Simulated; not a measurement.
**Strength of the C–C bond: C2H3BrF2 → CH2F + CHBrF**

Species: C2H3BrF2 `FCC(F)Br`, singlet; CH2F `[CH2]F`, doublet; CHBrF `F[CH]Br`, doublet. 

Shapes, held fixed at every level: PBE0-D4/def2-TZVP. Flexible molecules stand in one conformer, not always the lowest. Programs: an electronic-structure code. Electronic energies: no zero-point or thermal term.

```tsv
level	kind	ΔE (kJ/mol)	less CCSD(T)/def2-TZVPP
HF/def2-TZVPP	Hartree–Fock	+282.4	-113.4
PBE-D4/def2-TZVPP	GGA	+380.0	-15.8
B3LYP-D4/def2-TZVPP	global hybrid	+373.2	-22.6
wB97M-V/def2-TZVPP	range-separated hybrid	+401.1	+5.3
MP2/def2-TZVPP	perturbation theory	+415.4	+19.6
CCSD/def2-TZVPP	coupled cluster or CI	+387.2	-8.6
CCSD(T)/def2-TZVPP	coupled cluster or CI	+395.8	0.0
```

The highest level, CCSD(T)/def2-TZVPP, gives ΔE = +395.8 kJ/mol; the levels span +282.4 to +415.4. The column of differences is taken from that level and isn't an error. Hartree–Fock misses the correlation of the pair that is broken and comes out low. No measured value is set beside it here. Open shells run unrestricted unless RO is named. Relativity is left out for Br unless named. Correlated rows may include outer-core shells of Br, which these sets cover unevenly.

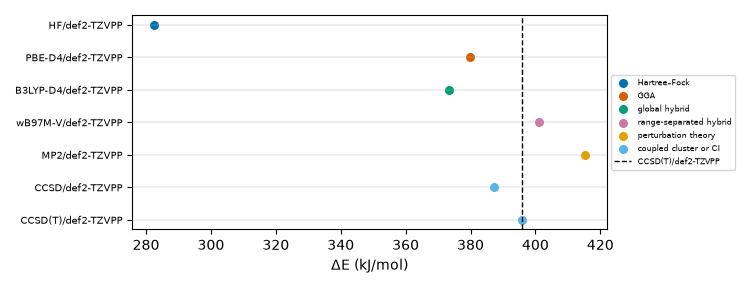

The values of the table, level by level.

Run times: 14 timed runs behind this (inputs of 4 to 8 atoms) needed 0.9 s to 1.8 min of wall time each (median 3.1 s), on 2 to 4 threads of AMD EPYC 7B13 (where recorded). Of these: PBE-D4/def2-TZVPP single point (3 runs), 0.9 to 1.6 s each; CCSD(T)/def2-TZVPP single point (3 runs), 2.9 s to 1.8 min each. Each time covers all that its run computed. Some hosts were shared, and the program was a development build.
